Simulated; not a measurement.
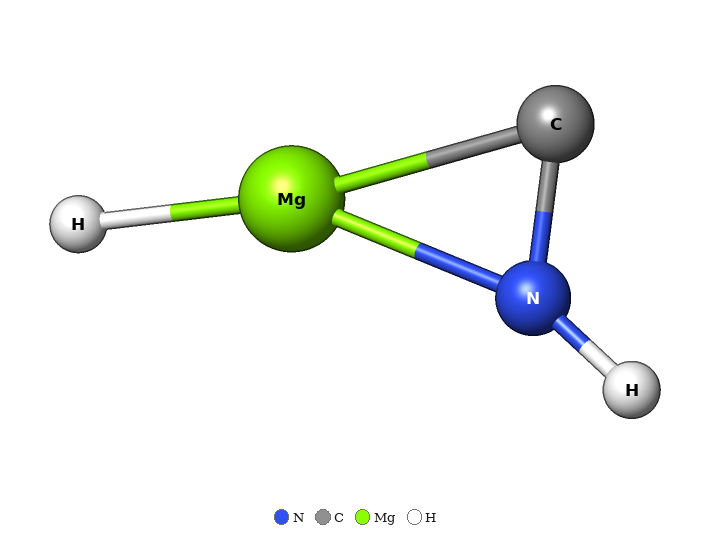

The species is neutral and a spin doublet. Computed geometry: PBE0-D4/def2-TZVP optimisation. No frequency run is at hand to confirm it as a minimum. Properties computed with UKS PBE0-D4/def2-TZVP.

What does the calculation give?

The species is CH2MgN.
- dipole moment: 1.70 D
- ⟨S²⟩ of the determinant: 0.755

Run time: the PBE0-D4/def2-TZVP relaxation behind this (5 atoms in its input) took 63 s of wall time on 2 threads of AMD EPYC 7571. The host was shared, and the program was a development build.
